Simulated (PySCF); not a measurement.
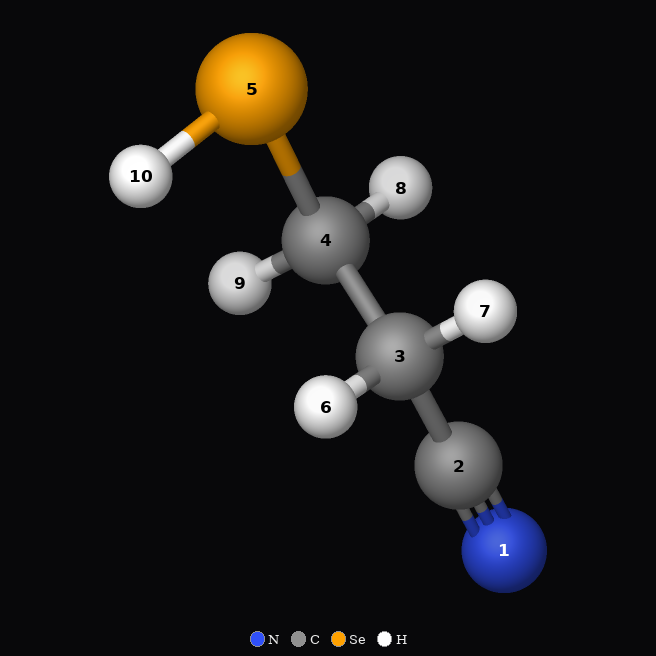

Atoms carry their numbers in the input. Computed geometry: PBE0-D3(BJ)/def2-SVP optimisation. No frequency run is at hand to confirm it as a minimum.

What are the angles N1–C2–C3, C2–C3–C4, C2–C3–H6, C2–C3–H7, C4–C3–H6, C4–C3–H7, C3–C4–Se5, C3–C4–H8, C3–C4–H9, Se5–C4–H8, Se5–C4–H9, C4–Se5–H10?

```tsv
angle	degrees
N1–C2–C3	178.5
C2–C3–C4	112.0
C2–C3–H6	108.3
C2–C3–H7	108.8
C4–C3–H6	110.7
C4–C3–H7	110.4
C3–C4–Se5	113.2
C3–C4–H8	110.6
C3–C4–H9	111.4
Se5–C4–H8	104.7
Se5–C4–H9	109.3
C4–Se5–H10	94.8
```

Cost: the PBE0-D3(BJ)/def2-SVP geometry optimisation behind this (10 atoms in its input) needed 26 s on one thread of AMD EPYC 7B13, with a peak memory of 0.46 GiB. The host was shared, so the time is rough.
